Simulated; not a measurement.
**Geometry relaxation, with input and output: GeSiCO (part 1 of 2)**

- system: GeSiCO (slab, 4 atoms in the cell)
- method: DFT PBE+D3(BJ), scalar-relativistic, plane waves, PAW, PAW set soft_1, no spin polarisation

The input holds or restrains some coordinates. Forces given for the steps count only the free coordinates. Figures and captions count atoms from 1; the log counts them from 0 in places.

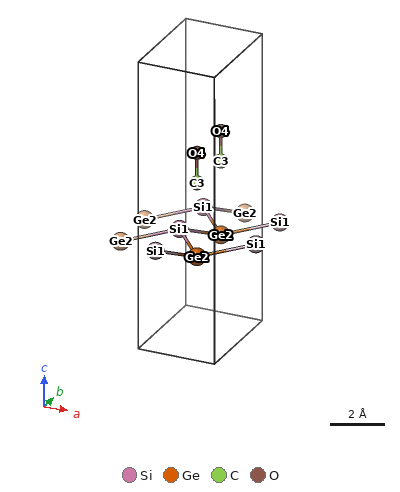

The input geometry (ball-and-stick view of the 1 × 2 repeat of the cell, with the vacuum cut short, seen slightly off an axis; neighbours outside the cell are drawn fainter; atoms are numbered from 1 in the order of the input). An atom can appear more than once, as a periodic image. Near neighbours in the periodic cell (some may lie outside the picture): Si has 3 Ge at 2.34 Å; Ge has 3 Si at 2.34 Å; C has 1 O at 1.15 Å; O has 1 C at 1.15 Å.

Summary:

| quantity | value |
| --- | --- |
| outcome | converged under the restraints of the input |
| electrons treated | 28 |
| free energy | −5746.7032 eV |
| work function, top face | 4.30 eV |
| work function, bottom face | 4.50 eV |
| Fermi energy | −1.263 eV |
| gap on the k-point mesh | 0.08 eV |
| final volume | 229.47 Å³ |
| work function (upper face) | 4.30 eV |
| largest force (length of the vector) at the end, held atoms and coordinates included | 0.017 eV/Å |
| hardware | 1 thread of Arm Neoverse V2, 24 GiB of memory available, shared host |
| wall time | 52 s |
| peak memory | 0.41 GiB |

The input:
```yaml
crystal:
  lattice:
    - [3.9206517267, 0.0, 0.0]
    - [-1.9603258633, 3.3953839947, 0.0]
    - [0.0, 0.0, 17.2380094219]
  atoms:
    - { symbol: Si, position: [0.3333333333, 0.6666666667, 0.2661565677] }
    - { symbol: Ge, position: [0.6666666667, 0.3333333333, 0.2320453541] }
    - { symbol: C, position: [0.6666666667, 1.3333333333, 0.396101966] }
    - { symbol: O, position: [0.6666666667, 1.3333333333, 0.4628150053] }
basis:
  ecutwfc: 420
kpoints:
  mp_grid: { grid: [9, 9, 1] }
hamiltonian:
  xc: pbe
  pseudopotentials: { kind: paw, paw: { folder: soft_1 } }
  dispersion: d3bj
scf:
  occupations: { method: gaussian, width: 0.1 }
output:
  forces: true
  eigenvalues: true
relax:
  adjacent_minimum: "off"
  f_tol: 0.025
  max_steps: 16
  constraints: [{ sites: [0, 1] }, { sites: [2, 3], fix: xy }]
efield:
  axis: 3
  dipole_correction: true
  ramp_width: 0.04
```

Run as:
```bash
dft run input.yaml --threads 1 --pin off --max-ram 3072MiB --backend cpu --events-out ev --progress --plain --runs-dir out
```

What the program printed:
```
Engine: dft, aarch64-unknown-linux-gnu
Pseudopotentials: kind: paw
Pseudopotential: Si, paw, valence charge 4, recommended cutoff 420 eV (normal), [file]
Pseudopotential: Ge, paw, valence charge 14, recommended cutoff 420 eV (normal), [file]
Pseudopotential: C, paw, valence charge 4, recommended cutoff 420 eV (normal), [file]
Pseudopotential: O, paw, valence charge 6, recommended cutoff 420 eV (normal), [file]
Functional definition: PBE
  parameter kappa = 0.804
  parameter beta = 0.06672455060314922
  exchange = pbe_x(kappa = kappa, mu = beta*pi^2/3)
  correlation = pbe_c(beta = beta)
Crystal: 4 atoms, lattice volume = 229.474 Å³
Basis set: ecut = 420 eV, 4533 PW (Γ), exchange–correlation on 54×54×240 points (8 copies of the dense FFT grid, shifted against one another)
Bands: 18, of which v1, the nominal top of the filled ones, is band 14 counted from 1 (13 counted from 0)
Symmetry: 6 space group operations
Space group: P3m1 (ITA 156), of the structure as read, at distance tolerance 6.1e-5 Å
k-points: 12 of 81 (time reversal used)
Non-local potential: Si, projectors of the file, l = 0: 2, l = 1: 2, l = 2: 1
Non-local potential: Ge, projectors of the file, l = 0: 2, l = 1: 2, l = 2: 3, l = 3: 1
Non-local potential: C, projectors of the file, l = 0: 2, l = 1: 2, l = 2: 1
Non-local potential: O, projectors of the file, l = 0: 2, l = 1: 2, l = 2: 1
PAW form: soft (Blöchl's): semilocal exchange-correlation on the pseudo side does not see the compensation charge
PAW one-centre angular grid: Si, 110 points (default); XC on 64 Gauss nodes
PAW one-centre angular grid: Ge, 590 points (default); XC on 64 Gauss nodes
PAW one-centre angular grid: C, 110 points (default); XC on 64 Gauss nodes
PAW one-centre angular grid: O, 110 points (default); XC on 64 Gauss nodes
Initial density: superposition of atomic densities (neutral atoms: chi_scale 0, normalization atom)
Initial wavefunctions: pseudopotential atomic-orbital guess
Functional: x = pbe(κ = 0.804, μ = 0.2195149727645171), c = pbe(β = 0.06672455060314922)
SCF iter   1: F=—  HF=-5747.265210 eV  |F-HF|=—  |Δ(HF+E_count)|=         —  Δρ=4.26e-2  dr2=3.24e0  ethr=3.10e-3  p=-0.000 e·Å  D=-1.33e-6 V/Å  ΔV_dip=0.00 eV  dr2_dipole=9.86e-2  V_vac-E_F(+/−)=5.88/5.88 eV  ⟨swp⟩=7.1  Hψ=1395  notcnv=0
efield: sawtooth ramp at fractional position 0.8274 (placed from the atoms, in the widest stretch of the axis that holds none; the zero of the levels goes with the place), width 0.0400; the density the first Hamiltonian is built on has a dipole p = -0.000 e·Å; the dipole correction subtracts the counter field D = -1.33e-6 V/Å, which shifts the + side's vacuum level by +0.00 eV against the − side's; the planar-averaged density in the ramp window peaks in size at 1.3e-6 e/Å³
preconditioner: auto → Resta (q_TF=auto, 1.921 Å⁻¹)  ε∞=2.3  [insulator: Δε(μ)=0.856 eV  Ē_g=8.693 eV  σ=0.100 eV  W_gap=1.00  n_scr=28 (ndim 8)  ℏωp=9.8 eV  f_vac=0.586  D(μ)=0.00/eV (n_scr^D=0)  ε∞_Penn≈2.3  vacuum switching on, ρ_ref=5.5e-3 e/Å³]
SCF iter   2: F=—  HF=-5746.647600 eV  |F-HF|=—  |Δ(HF+E_count)|=   6.18e-1  Δρ=2.53e-2  dr2=1.46e0  ethr=3.10e-3  p=-0.126 e·Å  D=-9.95e-2 V/Å  ΔV_dip=1.71 eV  dr2_dipole=2.12e-1  V_vac-E_F(+/−)=6.36/4.65 eV  ⟨swp⟩=3.4  Hψ=519  notcnv=0
SCF iter   3: F=—  HF=-5746.438882 eV  |F-HF|=—  |Δ(HF+E_count)|=   2.09e-1  Δρ=1.40e-2  dr2=4.65e-1  ethr=3.10e-3  p=0.011 e·Å  D=8.53e-3 V/Å  ΔV_dip=-0.15 eV  dr2_dipole=5.09e-2  V_vac-E_F(+/−)=4.97/5.12 eV  ⟨swp⟩=3.0  Hψ=547  notcnv=0
SCF iter   4: F=—  HF=-5746.347114 eV  |F-HF|=—  |Δ(HF+E_count)|=   9.18e-2  Δρ=4.26e-3  dr2=4.22e-2  ethr=1.66e-3  p=-0.024 e·Å  D=-1.87e-2 V/Å  ΔV_dip=0.32 eV  dr2_dipole=4.04e-3  V_vac-E_F(+/−)=5.04/4.72 eV  ⟨swp⟩=2.1  Hψ=359  notcnv=0
SCF iter   5: F=—  HF=-5746.340653 eV  |F-HF|=—  |Δ(HF+E_count)|=   6.46e-3  Δρ=6.46e-4  dr2=1.22e-3  ethr=1.51e-4  p=-0.038 e·Å  D=-2.99e-2 V/Å  ΔV_dip=0.52 eV  dr2_dipole=2.02e-4  V_vac-E_F(+/−)=5.07/4.55 eV  ⟨swp⟩=2.1  Hψ=313  notcnv=0
SCF iter   6: F=—  HF=-5746.340920 eV  |F-HF|=—  |Δ(HF+E_count)|=   2.68e-4  Δρ=1.40e-4  dr2=7.94e-5  ethr=4.34e-6  p=-0.043 e·Å  D=-3.42e-2 V/Å  ΔV_dip=0.59 eV  dr2_dipole=5.63e-6  V_vac-E_F(+/−)=5.10/4.51 eV  ⟨swp⟩=2.1  Hψ=295  notcnv=0
SCF iter   7: F=—  HF=-5746.340969 eV  |F-HF|=—  |Δ(HF+E_count)|=   4.91e-5  Δρ=1.23e-4  dr2=8.94e-5  ethr=5.58e-8  p=-0.043 e·Å  D=-3.36e-2 V/Å  ΔV_dip=0.58 eV  dr2_dipole=7.95e-6  V_vac-E_F(+/−)=5.09/4.51 eV  ⟨swp⟩=10.5  Hψ=1281  notcnv=0
SCF iter   8: F=-5746.340956 eV  HF=-5746.340957 eV  |F-HF|=8.31e-7  |Δ(HF+E_count)|=   1.27e-5  Δρ=2.26e-5  dr2=1.44e-6  ethr=5.58e-8  p=-0.043 e·Å  D=-3.41e-2 V/Å  ΔV_dip=0.59 eV  dr2_dipole=5.35e-8  V_vac-E_F(+/−)=5.09/4.51 eV  ⟨swp⟩=6.2  Hψ=1113  notcnv=0
SCF 1 converged in 8 iterations: F = -5746.340956 eV  dr2 = 1.44e-6
  greatest PAW one-centre occupation: 0.998 electrons in one spin orbital (limit 2), on the Ge atom at site 1 (counted from 0), in its partial waves of l = 2
relax step   1: F+E_penalty+E_count = -5746.34095588 eV  Δ(F+E_penalty+E_count) = +0.000e0 eV  max|allowed force component| = 1.452e0 eV/Å  Δτ_max = 0.0000 Å  (8 SCF iters, dr2 threshold 1.56e-5 eV, accepted)
Initial density: handed on by an earlier stage of this run
Initial wavefunctions: those handed on with the density
iter 1 solved again at ethr=1.14e-3 eV; its pass at ethr=3.10e-3 eV (dr2=3.19e-1 eV) is discarded
SCF iter   1: F=—  HF=-5746.500577 eV  |F-HF|=—  |Δ(HF+E_count)|=         —  Δρ=2.26e-2  dr2=3.29e-1  ethr=1.14e-3  p=-0.043 e·Å  D=-3.41e-2 V/Å  ΔV_dip=0.59 eV  dr2_dipole=1.22e-3  V_vac-E_F(+/−)=5.04/4.45 eV  ⟨swp⟩=1.0  Hψ=1187  notcnv=0
efield: sawtooth ramp at fractional position 0.8274 (handed on by an earlier solve), width 0.0400; the density the first Hamiltonian is built on has a dipole p = -0.043 e·Å; the dipole correction subtracts the counter field D = -3.41e-2 V/Å, which shifts the + side's vacuum level by +0.59 eV against the − side's; the planar-averaged density in the ramp window peaks in size at 1.7e-6 e/Å³
preconditioner: auto → Resta (q_TF=auto, 1.921 Å⁻¹)  ε∞=2.4  [insulator: Δε(μ)=0.702 eV  Ē_g=8.418 eV  σ=0.100 eV  W_gap=1.00  n_scr=28 (ndim 8)  ℏωp=9.8 eV  f_vac=0.592  D(μ)=0.00/eV (n_scr^D=0)  ε∞_Penn≈2.4  vacuum switching on, ρ_ref=5.1e-3 e/Å³]
SCF iter   2: F=—  HF=-5746.473836 eV  |F-HF|=—  |Δ(HF+E_count)|=   2.67e-2  Δρ=1.17e-2  dr2=1.03e-1  ethr=1.14e-3  p=-0.032 e·Å  D=-2.55e-2 V/Å  ΔV_dip=0.44 eV  dr2_dipole=1.74e-4  V_vac-E_F(+/−)=5.01/4.57 eV  ⟨swp⟩=2.2  Hψ=387  notcnv=0
SCF iter   3: F=—  HF=-5746.471811 eV  |F-HF|=—  |Δ(HF+E_count)|=   2.03e-3  Δρ=6.08e-3  dr2=5.14e-2  ethr=3.67e-4  p=-0.025 e·Å  D=-1.99e-2 V/Å  ΔV_dip=0.34 eV  dr2_dipole=1.42e-4  V_vac-E_F(+/−)=4.82/4.48 eV  ⟨swp⟩=2.0  Hψ=349  notcnv=0
SCF iter   4: F=—  HF=-5746.465023 eV  |F-HF|=—  |Δ(HF+E_count)|=   6.79e-3  Δρ=6.17e-4  dr2=1.52e-3  ethr=1.84e-4  p=-0.029 e·Å  D=-2.30e-2 V/Å  ΔV_dip=0.40 eV  dr2_dipole=3.93e-4  V_vac-E_F(+/−)=4.87/4.47 eV  ⟨swp⟩=2.0  Hψ=474  notcnv=0
SCF iter   5: F=—  HF=-5746.464843 eV  |F-HF|=—  |Δ(HF+E_count)|=   1.80e-4  Δρ=3.22e-4  dr2=2.08e-4  ethr=5.43e-6  p=-0.024 e·Å  D=-1.90e-2 V/Å  ΔV_dip=0.33 eV  dr2_dipole=2.51e-5  V_vac-E_F(+/−)=4.83/4.51 eV  ⟨swp⟩=2.0  Hψ=242  notcnv=0
SCF iter   6: F=-5746.464850 eV  HF=-5746.464853 eV  |F-HF|=3.16e-6  |Δ(HF+E_count)|=   1.04e-5  Δρ=8.04e-5  dr2=1.49e-5  ethr=3.57e-7  p=-0.025 e·Å  D=-1.97e-2 V/Å  ΔV_dip=0.34 eV  dr2_dipole=2.87e-7  V_vac-E_F(+/−)=4.84/4.50 eV  ⟨swp⟩=6.2  Hψ=1110  notcnv=0
SCF 2 converged in 6 iterations: F = -5746.464850 eV  dr2 = 1.49e-5
[... from here on the iterations of each SCF are left out, up to the last one ...]
relax step   2: F+E_penalty+E_count = -5746.46485023 eV  Δ(F+E_penalty+E_count) = -1.239e-1 eV  max|allowed force component| = 5.954e-1 eV/Å  Δτ_max = 0.1970 Å  (6 SCF iters, dr2 threshold 1.00e-4 eV, accepted)
efield: sawtooth ramp at fractional position 0.8274 (handed on by an earlier solve), width 0.0400; the density the first Hamiltonian is built on has a dipole p = -0.025 e·Å; the dipole correction subtracts the counter field D = -1.97e-2 V/Å, which shifts the + side's vacuum level by +0.34 eV against the − side's; the planar-averaged density in the ramp window peaks in size at 1.7e-6 e/Å³
preconditioner: auto → Resta (q_TF=auto, 1.921 Å⁻¹)  ε∞=2.3  [insulator: Δε(μ)=0.502 eV  Ē_g=8.442 eV  σ=0.100 eV  W_gap=1.00  n_scr=28 (ndim 8)  ℏωp=9.8 eV  f_vac=0.584  D(μ)=0.00/eV (n_scr^D=0)  ε∞_Penn≈2.3  vacuum switching on, ρ_ref=5.2e-3 e/Å³]
SCF 3 converged in 7 iterations: F = -5746.559163 eV  dr2 = 1.42e-6
relax step   3: F+E_penalty+E_count = -5746.55916329 eV  Δ(F+E_penalty+E_count) = -9.431e-2 eV  max|allowed force component| = 2.317e-1 eV/Å  Δτ_max = 0.1962 Å  (7 SCF iters, dr2 threshold 2.22e-5 eV, accepted)
efield: sawtooth ramp at fractional position 0.8274 (handed on by an earlier solve), width 0.0400; the density the first Hamiltonian is built on has a dipole p = -0.012 e·Å; the dipole correction subtracts the counter field D = -9.48e-3 V/Å, which shifts the + side's vacuum level by +0.16 eV against the − side's; the planar-averaged density in the ramp window peaks in size at 1.6e-6 e/Å³
preconditioner: auto → Resta (q_TF=auto, 1.921 Å⁻¹)  ε∞=2.4  [insulator: Δε(μ)=0.357 eV  Ē_g=8.432 eV  σ=0.100 eV  W_gap=0.99  n_scr=28 (ndim 8)  ℏωp=9.8 eV  f_vac=0.574  D(μ)=0.02/eV (n_scr^D=0)  ε∞_Penn≈2.4  vacuum switching on, ρ_ref=5.2e-3 e/Å³]
SCF 4 converged in 7 iterations: F = -5746.625146 eV  dr2 = 2.64e-6
relax step   4: F+E_penalty+E_count = -5746.62514587 eV  Δ(F+E_penalty+E_count) = -6.598e-2 eV  max|allowed force component| = 3.078e-1 eV/Å  Δτ_max = 0.1946 Å  (7 SCF iters, dr2 threshold 8.13e-6 eV, accepted)
efield: sawtooth ramp at fractional position 0.8274 (handed on by an earlier solve), width 0.0400; the density the first Hamiltonian is built on has a dipole p = -0.004 e·Å; the dipole correction subtracts the counter field D = -3.46e-3 V/Å, which shifts the + side's vacuum level by +0.06 eV against the − side's; the planar-averaged density in the ramp window peaks in size at 1.3e-6 e/Å³
preconditioner: auto → Resta (q_TF=auto, 1.921 Å⁻¹)  ε∞=2.3  [insulator: Δε(μ)=0.246 eV  Ē_g=8.441 eV  σ=0.100 eV  W_gap=0.92  n_scr=28 (ndim 8)  ℏωp=9.8 eV  f_vac=0.565  D(μ)=0.12/eV (n_scr^D=0)  ε∞_Penn≈2.3  vacuum switching on, ρ_ref=5.2e-3 e/Å³]
SCF 5 converged in 6 iterations: F = -5746.667114 eV  dr2 = 1.00e-5
relax step   5: F+E_penalty+E_count = -5746.66711409 eV  Δ(F+E_penalty+E_count) = -4.197e-2 eV  max|allowed force component| = 9.520e-2 eV/Å  Δτ_max = 0.1951 Å  (6 SCF iters, dr2 threshold 1.43e-5 eV, accepted)
efield: sawtooth ramp at fractional position 0.8274 (handed on by an earlier solve), width 0.0400; the density the first Hamiltonian is built on has a dipole p = 0.003 e·Å; the dipole correction subtracts the counter field D = 2.33e-3 V/Å, which shifts the + side's vacuum level by -0.04 eV against the − side's; the planar-averaged density in the ramp window peaks in size at 1.5e-6 e/Å³
preconditioner: auto → LDOS  [insulator: Δε(μ)=0.164 eV  Ē_g=8.438 eV  σ=0.100 eV  W_gap=0.75  n_scr=28 (ndim 8)  ℏωp=9.8 eV  f_vac=0.557  D(μ)=0.28/eV (n_scr^D=2)  ε∞_Penn≈2.4  β→1.0]
SCF 6 converged in 8 iterations: F = -5746.690434 eV  dr2 = 4.74e-8
relax step   6: F+E_penalty+E_count = -5746.69043416 eV  Δ(F+E_penalty+E_count) = -2.332e-2 eV  max|allowed force component| = 5.875e-2 eV/Å  Δτ_max = 0.1948 Å  (8 SCF iters, dr2 threshold 8.67e-7 eV, accepted)
efield: sawtooth ramp at fractional position 0.8274 (handed on by an earlier solve), width 0.0400; the density the first Hamiltonian is built on has a dipole p = 0.008 e·Å; the dipole correction subtracts the counter field D = 6.57e-3 V/Å, which shifts the + side's vacuum level by -0.11 eV against the − side's; the planar-averaged density in the ramp window peaks in size at 1.4e-6 e/Å³
preconditioner: auto → LDOS  [insulator: Δε(μ)=0.107 eV  Ē_g=8.439 eV  σ=0.100 eV  W_gap=0.55  n_scr=28 (ndim 8)  ℏωp=9.8 eV  f_vac=0.551  D(μ)=0.42/eV (n_scr^D=2)  ε∞_Penn≈2.3  β→1.0]
SCF 7 converged in 8 iterations: F = -5746.700913 eV  dr2 = 2.50e-8
relax step   7: F+E_penalty+E_count = -5746.70091262 eV  Δ(F+E_penalty+E_count) = -1.048e-2 eV  max|allowed force component| = 2.953e-2 eV/Å  Δτ_max = 0.1950 Å  (8 SCF iters, accepted)
efield: sawtooth ramp at fractional position 0.8274 (handed on by an earlier solve), width 0.0400; the density the first Hamiltonian is built on has a dipole p = 0.013 e·Å; the dipole correction subtracts the counter field D = 1.01e-2 V/Å, which shifts the + side's vacuum level by -0.17 eV against the − side's; the planar-averaged density in the ramp window peaks in size at 1.7e-6 e/Å³
preconditioner: auto → LDOS  [insulator: Δε(μ)=0.105 eV  Ē_g=8.383 eV  σ=0.100 eV  W_gap=0.54  n_scr=28 (ndim 8)  ℏωp=9.8 eV  f_vac=0.550  D(μ)=0.42/eV (n_scr^D=2)  ε∞_Penn≈2.4  β→1.0]
SCF 8 converged in 8 iterations: F = -5746.701805 eV  dr2 = 9.22e-9
```
